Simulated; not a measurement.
# MoS2 sheet: levels of theory

Aim: for MoS2 sheet, compare levels of theory; the runs are relaxing the atoms, single point and relaxing cell and atoms.

Computed with an electronic-structure code (DFT PBE, scalar-relativistic, plane waves, PAW, and further levels as typed in the inputs, unless a step's input says otherwise).

**1. Starting point**

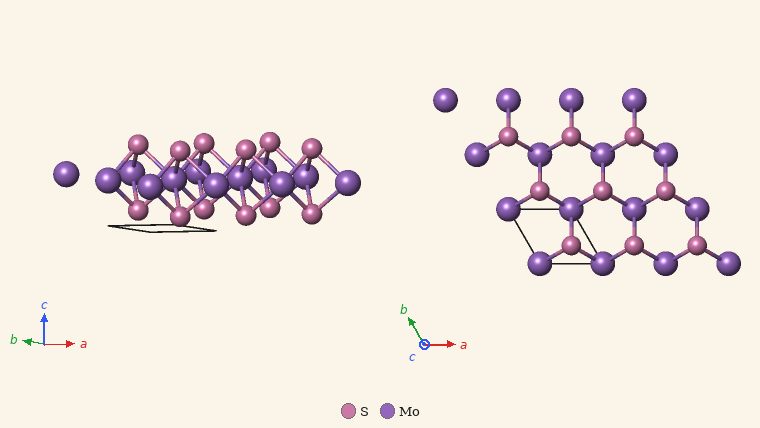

Start, viewed from the side (left, normal up) and from above (right); sulfur pink, molybdenum purple. 3×3×1 cells are drawn. Atoms on the faces are drawn again on the opposite ones.

Structure file:

```cif
data_structure
_symmetry_space_group_name_H-M 'P 1'
_symmetry_Int_Tables_number 1
_cell_length_a 3.1600
_cell_length_b 3.1600
_cell_length_c 19.1300
_cell_angle_alpha 90.000
_cell_angle_beta 90.000
_cell_angle_gamma 120.000
_cell_volume 165.43
loop_
_atom_site_label
_atom_site_type_symbol
_atom_site_fract_x
_atom_site_fract_y
_atom_site_fract_z
_atom_site_occupancy
S1 S 0.66667 0.33333 0.41819 1
Mo1 Mo 0.00000 0.00000 0.50000 1
S2 S 0.66667 0.33333 0.58181 1
```

**2. Relaxing the atoms: MoS2 sheet, no spin**

Contents of input.yaml:

```yaml
crystal:
  lattice:
    - [3.16, 0.0, 0.0]
    - [-1.58, 2.736640276, 0.0]
    - [0.0, 0.0, 19.13]
  atoms:
    - { symbol: S, position: [0.6666666667, 0.3333333333, 0.4181913225] }
    - { symbol: Mo, position: [0.0, 0.0, 0.5] }
    - { symbol: S, position: [0.6666666667, 0.3333333333, 0.5818086775] }
scf:
  occupations: { method: fixed }
  n_extra_bands: 4
output:
  forces: true
  stress: false
  write_density: true
  write_potential: true
  elf: true
  volumetric_format: npy
kpoints:
  mp_grid: { grid: [12, 12, 1] }
efield:
  axis: 3
  dipole_correction: true
hamiltonian:
  xc: pbe
relax:
  f_tol: 0.005
  max_steps: 120
```

Launch:

```bash
$ dft run input.yaml --threads 4 --pin off --max-ram 11264MiB --backend cpu --events-out ev --progress --plain --runs-dir out
```

Standard output:

```text
Warning: RAYON_NUM_THREADS=4 ignored (pool sized by the plan → 4); use --threads N
scf.n_extra_bands = 4 over 13 filled bands (N_el = 26.0): the run solves 17 bands
Engine: dft, aarch64-unknown-linux-gnu
Pseudopotentials: kind: paw
Pseudopotential: S, paw, valence charge 6, recommended cutoff 420 eV (normal), S.paw
Pseudopotential: Mo, paw, valence charge 14, recommended cutoff 420 eV (normal), Mo.paw
Functional definition: PBE
  parameter kappa = 0.804
  parameter beta = 0.06672455060314922
  exchange = pbe_x(kappa = kappa, mu = beta*pi^2/3)
  correlation = pbe_c(beta = beta)
Crystal: 3 atoms, lattice volume = 165.432 Å³
Basis set: ecut = 420 eV, 3195 PW (Γ), exchange–correlation on 48×48×256 points (8 copies of the dense FFT grid, shifted against one another)
Bands: 17, of which v1, the nominal top of the filled ones, is band 13 counted from 1 (12 counted from 0)
Symmetry: 6 space group operations
k-points: 19 of 144 (time reversal used)
Non-local potential: S, projectors of the file, l = 0: 2, l = 1: 2, l = 2: 2
Non-local potential: Mo, projectors of the file, l = 0: 3, l = 1: 2, l = 2: 2, l = 3: 1
PAW form: soft (Blöchl's): semilocal exchange-correlation on the pseudo side does not see the compensation charge
PAW one-centre angular grid: S, 110 points (default); XC on 64 Gauss nodes
PAW one-centre angular grid: Mo, 590 points (default); XC on 64 Gauss nodes
Initial density: superposition of atomic densities (neutral atoms: chi_scale 0, normalization atom), corrected by the library's trained network
Initial wavefunctions: pseudopotential atomic-orbital guess
Functional: x = pbe(κ = 0.804, μ = 0.2195149727645171), c = pbe(β = 0.06672455060314922)
SCF iter   1: F=—  HF=-6762.801795 eV  |F-HF|=—  |Δ(HF+E_count)|=         —  Δρ=3.16e-3  dr2=6.07e-3  ethr=1.77e-3  p=0.000 e·Å  D=8.02e-14 V/Å  ΔV_dip=-0.00 eV  dr2_dipole=4.69e-8  V_vac-E_F(+/−)=6.11/6.11 eV  ⟨swp⟩=6.0  Hψ=1705  notcnv=0  defer=32
efield: sawtooth ramp at fractional position 0.9500 (placed from the atoms, in the widest stretch of the axis that holds none; the zero of the levels goes with the place), width 0.1000; the density the first Hamiltonian is built on has a dipole p = 0.000 e·Å; the dipole correction subtracts the counter field D = 8.02e-14 V/Å, which shifts the + side's vacuum level by -0.00 eV against the − side's; the planar-averaged density in the ramp window peaks in size at 5.5e-5 e/Å³
preconditioner: auto → none  [insulator: Δε(μ)=1.755 eV  Ē_g=8.098 eV  n_scr=12 (ndim 8)  ℏωp=12.2 eV  f_vac=0.649  ε∞_Penn≈3.3]
SCF iter   2: F=—  HF=-6762.808708 eV  |F-HF|=—  |Δ(HF+E_count)|=   6.91e-3  Δρ=2.20e-3  dr2=1.32e-2  ethr=2.34e-5  p=0.000 e·Å  D=1.60e-4 V/Å  ΔV_dip=-0.00 eV  dr2_dipole=1.80e-6  V_vac-E_F(+/−)=5.91/5.92 eV  ⟨swp⟩=3.4  Hψ=896  notcnv=0  defer=38  κ⁻¹=1.0e0(r=1)
density mixer auto → broyden: gapped, with few screened modes (density of states about μ 0.10 of a free-electron gas's, 12 screened modes)
SCF iter   3: F=—  HF=-6762.808004 eV  |F-HF|=—  |Δ(HF+E_count)|=   7.04e-4  Δρ=1.37e-3  dr2=1.25e-3  ethr=2.34e-5  p=-0.000 e·Å  D=-1.97e-4 V/Å  ΔV_dip=0.00 eV  dr2_dipole=1.90e-6  V_vac-E_F(+/−)=6.00/6.00 eV  ⟨swp⟩=2.5  Hψ=488  notcnv=0  defer=38  κ⁻¹=1.6e-2(r=2)
SCF iter   4: F=—  HF=-6762.809866 eV  |F-HF|=—  |Δ(HF+E_count)|=   1.86e-3  Δρ=1.98e-4  dr2=2.41e-4  ethr=4.83e-6  p=0.001 e·Å  D=1.08e-3 V/Å  ΔV_dip=-0.02 eV  dr2_dipole=6.48e-5  V_vac-E_F(+/−)=5.92/5.94 eV  ⟨swp⟩=2.0  Hψ=492  notcnv=0  defer=38  κ⁻¹=6.5e-3(r=3)
SCF iter   5: F=—  HF=-6762.809870 eV  |F-HF|=—  |Δ(HF+E_count)|=   3.74e-6  Δρ=1.49e-4  dr2=1.56e-4  ethr=9.26e-7  p=-0.001 e·Å  D=-8.49e-4 V/Å  ΔV_dip=0.02 eV  dr2_dipole=4.20e-5  V_vac-E_F(+/−)=5.94/5.92 eV  ⟨swp⟩=2.0  Hψ=392  notcnv=0  defer=37  κ⁻¹=7.9e-4(r=4)
SCF iter   6: F=-6762.809868 eV  HF=-6762.809868 eV  |F-HF|=2.82e-7  |Δ(HF+E_count)|=   1.65e-6  Δρ=2.27e-5  dr2=5.70e-7  ethr=2.40e-9  p=0.000 e·Å  D=1.30e-5 V/Å  ΔV_dip=-0.00 eV  dr2_dipole=1.42e-8  V_vac-E_F(+/−)=5.93/5.93 eV  ⟨swp⟩=12.2  Hψ=3058  notcnv=0
SCF 1 converged in 6 iterations: F = -6762.809868 eV  dr2 = 5.70e-7
relax step   1: F+E_penalty+E_count = -6762.80986846 eV  Δ(F+E_penalty+E_count) = +0.000e0 eV  max|allowed force component| = 1.121e-1 eV/Å  Δτ_max = 0.0000 Å  (6 SCF iters, dr2 threshold 6.25e-7 eV, accepted)
Initial density: handed on by an earlier stage of this run
Initial wavefunctions: those handed on with the density
iter 1 solved again at ethr=1.57e-6 eV; its pass at ethr=3.10e-3 eV (dr2=4.09e-4 eV) is discarded
SCF iter   1: F=—  HF=-6762.810491 eV  |F-HF|=—  |Δ(HF+E_count)|=         —  Δρ=4.10e-4  dr2=4.05e-4  ethr=1.57e-6  p=0.000 e·Å  D=1.30e-5 V/Å  ΔV_dip=-0.00 eV  dr2_dipole=1.51e-8  V_vac-E_F(+/−)=5.91/5.91 eV  ⟨swp⟩=2.6  Hψ=1394  notcnv=0  defer=38
efield: sawtooth ramp at fractional position 0.9500 (handed on by an earlier solve), width 0.1000; the density the first Hamiltonian is built on has a dipole p = 0.000 e·Å; the dipole correction subtracts the counter field D = 1.30e-5 V/Å, which shifts the + side's vacuum level by -0.00 eV against the − side's; the planar-averaged density in the ramp window peaks in size at 2.2e-6 e/Å³
preconditioner: auto → none  [insulator: Δε(μ)=1.771 eV  Ē_g=8.078 eV  n_scr=12 (ndim 8)  ℏωp=12.2 eV  f_vac=0.648  ε∞_Penn≈3.3]
SCF iter   2: F=—  HF=-6762.810640 eV  |F-HF|=—  |Δ(HF+E_count)|=   1.49e-4  Δρ=5.52e-4  dr2=1.59e-3  ethr=1.56e-6  p=-0.000 e·Å  D=-7.80e-5 V/Å  ΔV_dip=0.00 eV  dr2_dipole=3.41e-7  V_vac-E_F(+/−)=5.95/5.95 eV  ⟨swp⟩=3.0  Hψ=703  notcnv=0  defer=38  κ⁻¹=1.0e0(r=1)
density mixer auto → broyden: gapped, with few screened modes (density of states about μ 0.10 of a free-electron gas's, 12 screened modes)
SCF iter   3: F=—  HF=-6762.810424 eV  |F-HF|=—  |Δ(HF+E_count)|=   2.17e-4  Δρ=1.27e-4  dr2=2.93e-5  ethr=1.56e-6  p=0.000 e·Å  D=5.92e-5 V/Å  ΔV_dip=-0.00 eV  dr2_dipole=2.13e-7  V_vac-E_F(+/−)=5.91/5.92 eV  ⟨swp⟩=2.1  Hψ=494  notcnv=0  defer=38  κ⁻¹=5.3e-3(r=2)
SCF iter   4: F=—  HF=-6762.810423 eV  |F-HF|=—  |Δ(HF+E_count)|=   6.78e-7  Δρ=5.00e-5  dr2=2.40e-5  ethr=1.13e-7  p=-0.000 e·Å  D=-3.34e-4 V/Å  ΔV_dip=0.01 eV  dr2_dipole=6.55e-6  V_vac-E_F(+/−)=5.92/5.91 eV  ⟨swp⟩=2.4  Hψ=460  notcnv=0  defer=38  κ⁻¹=5.1e-3(r=3)
SCF iter   5: F=—  HF=-6762.810421 eV  |F-HF|=—  |Δ(HF+E_count)|=   2.21e-6  Δρ=3.01e-5  dr2=3.49e-6  ethr=9.23e-8  p=0.000 e·Å  D=1.21e-4 V/Å  ΔV_dip=-0.00 eV  dr2_dipole=8.47e-7  V_vac-E_F(+/−)=5.91/5.92 eV  ⟨swp⟩=2.0  Hψ=372  notcnv=0  defer=38  κ⁻¹=3.3e-4(r=4)
SCF iter   6: F=-6762.810421 eV  HF=-6762.810421 eV  |F-HF|=1.97e-9  |Δ(HF+E_count)|=   2.74e-7  Δρ=9.44e-6  dr2=6.30e-8  ethr=3.02e-9  p=-0.000 e·Å  D=-1.34e-6 V/Å  ΔV_dip=0.00 eV  dr2_dipole=1.40e-10  V_vac-E_F(+/−)=5.92/5.92 eV  ⟨swp⟩=10.3  Hψ=2717  notcnv=0
SCF 2 converged in 6 iterations: F = -6762.810421 eV  dr2 = 6.30e-8
relax step   2: F+E_penalty+E_count = -6762.81042072 eV  Δ(F+E_penalty+E_count) = -5.523e-4 eV  max|allowed force component| = 4.610e-2 eV/Å  Δτ_max = 0.0084 Å  (6 SCF iters, dr2 threshold 7.85e-7 eV, accepted)
SCF iter   1: F=—  HF=-6762.810550 eV  |F-HF|=—  |Δ(HF+E_count)|=         —  Δρ=1.16e-4  dr2=3.40e-5  ethr=1.35e-6  p=-0.000 e·Å  D=-1.34e-6 V/Å  ΔV_dip=0.00 eV  dr2_dipole=1.72e-10  V_vac-E_F(+/−)=5.92/5.92 eV  ⟨swp⟩=3.2  Hψ=893  notcnv=0  defer=38
efield: sawtooth ramp at fractional position 0.9500 (handed on by an earlier solve), width 0.1000; the density the first Hamiltonian is built on has a dipole p = -0.000 e·Å; the dipole correction subtracts the counter field D = -1.34e-6 V/Å, which shifts the + side's vacuum level by +0.00 eV against the − side's; the planar-averaged density in the ramp window peaks in size at 2.1e-6 e/Å³
preconditioner: auto → none  [insulator: Δε(μ)=1.763 eV  Ē_g=8.083 eV  n_scr=12 (ndim 8)  ℏωp=12.2 eV  f_vac=0.649  ε∞_Penn≈3.3]
SCF iter   2: F=—  HF=-6762.810552 eV  |F-HF|=—  |Δ(HF+E_count)|=   2.33e-6  Δρ=1.56e-4  dr2=1.30e-4  ethr=1.31e-7  p=0.000 e·Å  D=8.37e-6 V/Å  ΔV_dip=-0.00 eV  dr2_dipole=3.94e-9  V_vac-E_F(+/−)=5.91/5.91 eV  ⟨swp⟩=2.9  Hψ=804  notcnv=0  defer=30  κ⁻¹=1.0e0(r=1)
density mixer auto → broyden: gapped, with few screened modes (density of states about μ 0.10 of a free-electron gas's, 12 screened modes)
SCF iter   3: F=—  HF=-6762.810535 eV  |F-HF|=—  |Δ(HF+E_count)|=   1.77e-5  Δρ=3.51e-5  dr2=2.42e-6  ethr=1.31e-7  p=-0.000 e·Å  D=-6.51e-6 V/Å  ΔV_dip=0.00 eV  dr2_dipole=2.52e-9  V_vac-E_F(+/−)=5.92/5.92 eV  ⟨swp⟩=2.0  Hψ=451  notcnv=0  defer=27  κ⁻¹=5.7e-3(r=2)
SCF iter   4: F=—  HF=-6762.810534 eV  |F-HF|=—  |Δ(HF+E_count)|=   2.88e-7  Δρ=9.37e-6  dr2=3.28e-7  ethr=9.30e-9  p=0.000 e·Å  D=3.67e-5 V/Å  ΔV_dip=-0.00 eV  dr2_dipole=7.86e-8  V_vac-E_F(+/−)=5.92/5.92 eV  ⟨swp⟩=2.3  Hψ=470  notcnv=0  defer=27  κ⁻¹=1.4e-3(r=3)
SCF iter   5: F=—  HF=-6762.810534 eV  |F-HF|=—  |Δ(HF+E_count)|=   3.31e-8  Δρ=8.48e-6  dr2=5.91e-7  ethr=5.11e-10  p=-0.000 e·Å  D=-5.25e-5 V/Å  ΔV_dip=0.00 eV  dr2_dipole=1.60e-7  V_vac-E_F(+/−)=5.92/5.92 eV  ⟨swp⟩=11.1  Hψ=2510  notcnv=0  κ⁻¹=2.8e-4(r=4)
SCF iter   6: F=-6762.810534 eV  HF=-6762.810534 eV  |F-HF|=3.68e-10  |Δ(HF+E_count)|=   5.98e-8  Δρ=2.19e-6  dr2=3.55e-9  ethr=5.11e-10  p=0.000 e·Å  D=7.91e-7 V/Å  ΔV_dip=-0.00 eV  dr2_dipole=5.83e-11  V_vac-E_F(+/−)=5.92/5.92 eV  ⟨swp⟩=9.1  Hψ=2415  notcnv=0
SCF 3 converged in 6 iterations: F = -6762.810534 eV  dr2 = 3.55e-9
relax step   3: F+E_penalty+E_count = -6762.81053442 eV  Δ(F+E_penalty+E_count) = -1.137e-4 eV  max|allowed force component| = 1.515e-4 eV/Å  Δτ_max = 0.0025 Å  (6 SCF iters, dr2 threshold 1.33e-7 eV, accepted)
iter 1 solved again at ethr=1.37e-11 eV; its pass at ethr=3.10e-3 eV (dr2=3.55e-9 eV) is discarded
SCF iter   1: F=—  HF=-6762.810534 eV  |F-HF|=—  |Δ(HF+E_count)|=         —  Δρ=2.19e-6  dr2=3.55e-9  ethr=1.37e-11  p=0.000 e·Å  D=7.91e-7 V/Å  ΔV_dip=-0.00 eV  dr2_dipole=5.83e-11  V_vac-E_F(+/−)=5.92/5.92 eV  ⟨swp⟩=1.0  Hψ=1104  notcnv=0  defer=25
efield: sawtooth ramp at fractional position 0.9500 (handed on by an earlier solve), width 0.1000; the density the first Hamiltonian is built on has a dipole p = 0.000 e·Å; the dipole correction subtracts the counter field D = 7.91e-7 V/Å, which shifts the + side's vacuum level by -0.00 eV against the − side's; the planar-averaged density in the ramp window peaks in size at 2.1e-6 e/Å³
preconditioner: auto → none  [insulator: Δε(μ)=1.764 eV  Ē_g=8.085 eV  n_scr=12 (ndim 8)  ℏωp=12.2 eV  f_vac=0.649  ε∞_Penn≈3.3]
SCF iter   2: F=-6762.810534 eV  HF=-6762.810534 eV  |F-HF|=7.44e-9  |Δ(HF+E_count)|=  9.40e-10  Δρ=1.26e-6  dr2=7.02e-9  ethr=1.37e-11  p=-0.000 e·Å  D=-4.86e-6 V/Å  ΔV_dip=0.00 eV  dr2_dipole=1.35e-9  V_vac-E_F(+/−)=5.92/5.92 eV  ⟨swp⟩=9.7  Hψ=2115  notcnv=0
SCF 4 converged in 2 iterations: F = -6762.810534 eV  dr2 = 7.02e-9
relax step   4: F+E_penalty+E_count = -6762.81053442 eV  Δ(F+E_penalty+E_count) = +6.130e-9 eV  max|allowed force component| = 1.688e-4 eV/Å  Δτ_max = 0.0000 Å  (2 SCF iters, accepted)
NSCF: frozen V_eff on 19 k-points
the band table was solved once a step of the walk had ended and its energy, with any forces and stress, was formed, with the checks that follow a solve (2373 applications of the Hamiltonian). They found nothing against the state; the energy, forces and stress were not computed again (output.eigenvalues in the input reference)
SCF converged after 2 iterations
Stability not checked: this state was not tested for a lower state beside it, because the mixer in use, unlike msr1, does not test its closes by its own steps (another_mixer; see scf.mixing.algorithm and scf.lower_state_search)
Free energy (F): -6762.810534 eV
Harris-Foulkes:  -6762.810534 eV  (|F-HF|=7.44e-9)
Internal energy: -6762.810534 eV  (E = F + TS)
E sigma→0 (E₀):  -6762.810534 eV
Fermi energy:    -0.690658 eV
Dipole field:    D = 0.000049 V/Å  (p = 0.000045 e·Å, saw-weighted, corrected)
Work function:   Φ+ = 5.9194 eV   Φ− = 5.9204 eV
Levels:          The Fermi level and band energies are counted from a zero that moves with the ramp; work functions are not
--- Per-component energies (eV) ---
  E_band       = -439.678258
  E_kinetic    = 655.722851
  E_local      = -15181.319863  (includes V_loc(G=0)·N_el)
  E_nonlocal   = 199.104491
  E_hartree    = 7222.454179
  E_xc         = -378.353273
  E_vxc        = -404.774566  (∫ρ·V_xc dr)
  E_paw        = -4401.515439  (= ΣΔE_a)
  E_vpaw       = -153.323508  (= ΣTr[D̂ρ^β])
  E_aug_tail   = 0.000041  (compensation charges beyond the density's cutoff)
  E_efield     = 0.000000  (sawtooth field / dipole correction)
  E_vefield    = 0.000000  (∫n·V_field dr)
  E_ewald      = 5121.096478
  E_smearing   = -0.000000  (= −TS)
  E_closure    = -0.000000  (closes the sum)
  Σ components = -6762.810534   (vs F -6762.810534, Δ=0.00e0)
--- Forces (eV/Å), atoms counted from 1 ---
  atom   1  S      0.00000000     0.00000000    -0.00012496
  atom   2  Mo    -0.00000000     0.00000000    -0.00005421
  atom   3  S      0.00000000     0.00000000     0.00016367
  max |Σ_I F_I| component: 1.55e-5 eV/Å
--- Band table (eV; the first three rows and the last of 19) ---
  k-point 0: bands = ["-61.5364", "-35.6875", "-35.4532", "-35.4532", "-14.8289", "-13.5358", "-6.3421", "-3.2467", "-3.2467", "-2.5385", "-2.1319", "-2.1319", "-0.7725", "2.1284", "2.1284", "2.3559", "2.3559"]
  k-point 1: bands = ["-61.5337", "-35.6822", "-35.4806", "-35.4594", "-14.7236", "-13.4915", "-6.2215", "-3.4813", "-3.1368", "-2.9840", "-2.2994", "-1.8508", "-0.8160", "1.9901", "2.0628", "2.2382", "2.3091"]
  k-point 2: bands = ["-61.5262", "-35.6675", "-35.5548", "-35.4763", "-14.4239", "-13.3656", "-5.9180", "-4.0202", "-3.6282", "-2.8309", "-2.6931", "-1.7829", "-1.0295", "1.5991", "1.9304", "1.9663", "2.7202"]
  k-point 18: bands = ["-61.4902", "-35.7521", "-35.7075", "-35.5967", "-12.6139", "-12.5780", "-6.1382", "-5.3169", "-4.7850", "-4.2314", "-3.5990", "-2.8877", "-0.6907", "1.0730", "2.3301", "2.8926", "4.2653"]
--- Relaxed structure (4 steps of the walk, 4 accepted, 0 SCFs on fresh bases) ---
  F+E_penalty+E_count = -6762.81053442 eV   max|allowed force component| = 1.688e-4 eV/Å
  atoms:
    - { symbol: S, position: [0.6666666666666665, 0.3333333333333333, 0.4178803582668218] }
    - { symbol: Mo, position: [-2.8783559898885975e-17, -1.0067635873581979e-34, 0.5000000311616241] }
    - { symbol: S, position: [0.6666666666666665, 0.3333333333333333, 0.5821196105715538] }
```

It took 4.5 s on 4 threads of Arm Neoverse V1, shared host; peak memory 0.44 GiB.

The steps of the relaxation:

| step | energy from step 1 (eV/cell) | largest force component (eV/Å) |
| --- | --- | --- |
| 1 | 0.0000 | 0.1121 |
| 2 | -0.0006 | 0.0461 |
| 3 | -0.0007 | 0.0002 |
| 4 | -0.0007 | 0.0002 |

Step 1 is the start.

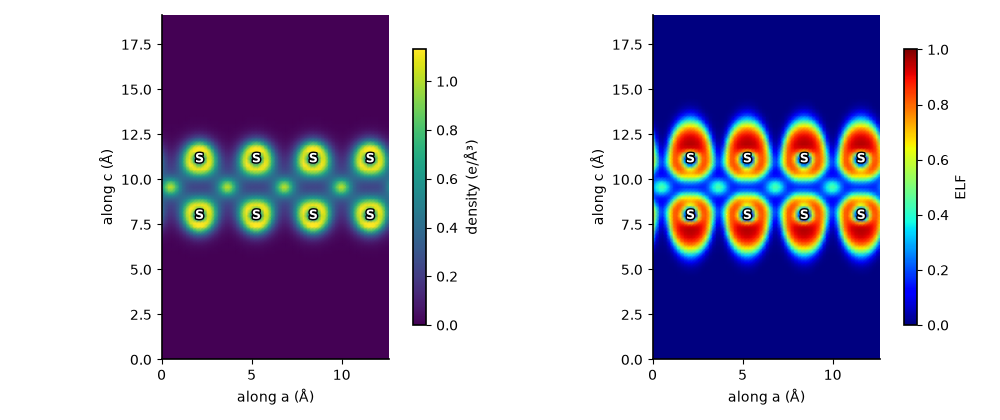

Density (left) and ELF (right) in a lattice plane of the grid's cell (edges 3.16 and 19.13 Å, at 0.333 of the third edge), which holds S. Only atoms in the plane are labelled. Both are smooth fields of the valence electrons: close to the nuclei they are not physical.

Maxima of ELF outside the ion cores: 0.95 beside S, off the lines to its neighbours, 0.8 Å from S; 0.87 on the S–Mo line, 0.8 Å from S; 0.45 between the atoms, 1.7 Å from Mo.

**3. Single point**

It takes the final geometry of step 2.

Contents of input.yaml:

```yaml
crystal:
  lattice:
    - [3.16, 0.0, 0.0]
    - [-1.58, 2.736640276, 0.0]
    - [0.0, 0.0, 19.13]
  atoms:
    - { symbol: S, position: [0.6666666667, 0.3333333333, 0.4178803583] }
    - { symbol: Mo, position: [0.0, 0.0, 0.5000000312] }
    - { symbol: S, position: [0.6666666667, 0.3333333333, 0.5821196106] }
scf:
  occupations: { method: fixed }
  n_extra_bands: 4
output:
  eigenvalues: true
kpoints:
  mp_grid: { grid: [12, 12, 1] }
efield:
  axis: 3
  dipole_correction: true
hamiltonian:
  xc: pbe
```

Launch:

```bash
$ dft run input.yaml --threads 4 --pin off --max-ram 11264MiB --backend cpu --events-out ev --progress --plain --runs-dir out
```

Standard output (excerpt; [...] marks lines left out):

```text
Warning: RAYON_NUM_THREADS=4 ignored (pool sized by the plan → 4); use --threads N
scf.n_extra_bands = 4 over 13 filled bands (N_el = 26.0): the run solves 17 bands
[...]
Pseudopotentials: kind: paw
Pseudopotential: S, paw, valence charge 6, recommended cutoff 420 eV (normal), S.paw
Pseudopotential: Mo, paw, valence charge 14, recommended cutoff 420 eV (normal), Mo.paw
Functional definition: PBE
[...]
Crystal: 3 atoms, lattice volume = 165.432 Å³
[...]
Fermi energy:    -0.690595 eV
Dipole field:    D = 0.000000 V/Å  (p = 0.000000 e·Å, saw-weighted, corrected)
Work function:   Φ+ = 5.9198 eV   Φ− = 5.9198 eV
Levels:          The Fermi level and band energies are counted from a zero that moves with the ramp; work functions are not
[...]
--- Band table (eV; the first three rows and the last of 19) ---
  k-point 0: bands = ["-61.5364", "-35.6875", "-35.4531", "-35.4531", "-14.8289", "-13.5357", "-6.3421", "-3.2467", "-3.2467", "-2.5385", "-2.1319", "-2.1319", "-0.7724", "2.1285", "2.1285", "2.3560", "2.3560"]
[...]
```

It took 1.6 s on 4 threads of Arm Neoverse V1, shared host; peak memory 0.4 GiB.

**4. Single point: LDA**

It takes the final geometry of step 2.

Changes to input.yaml since step 3:

```diff
@@ -20,2 +20,2 @@
 hamiltonian:
-  xc: pbe
+  xc: lda
```

Launch:

```bash
$ dft run input.yaml --threads 4 --pin off --max-ram 11264MiB --backend cpu --events-out ev --progress --plain --runs-dir out
```

Standard output (excerpt; [...] marks lines left out):

```text
Warning: RAYON_NUM_THREADS=4 ignored (pool sized by the plan → 4); use --threads N
scf.n_extra_bands = 4 over 13 filled bands (N_el = 26.0): the run solves 17 bands
[...]
Pseudopotentials: kind: paw
Pseudopotential: S, paw, valence charge 6, recommended cutoff 420 eV (normal), S.paw
Pseudopotential: Mo, paw, valence charge 14, recommended cutoff 420 eV (normal), Mo.paw
Functional definition: SPW92
[...]
Crystal: 3 atoms, lattice volume = 165.432 Å³
[...]
Fermi energy:    -0.932655 eV
Dipole field:    D = -0.000040 V/Å  (p = -0.000036 e·Å, saw-weighted, corrected)
Work function:   Φ+ = 6.1652 eV   Φ− = 6.1644 eV
Levels:          The Fermi level and band energies are counted from a zero that moves with the ramp; work functions are not
[...]
--- Band table (eV; the first three rows and the last of 19) ---
  k-point 0: bands = ["-61.6143", "-35.8340", "-35.5857", "-35.5857", "-15.0028", "-13.6948", "-6.5769", "-3.4752", "-3.4752", "-2.7678", "-2.3561", "-2.3561", "-1.0134", "1.8949", "1.8949", "2.1368", "2.1368"]
[...]
```

It took 1.6 s on 4 threads of Arm Neoverse V1, shared host; peak memory 0.39 GiB.

(Part 1 of 3 ends here.)
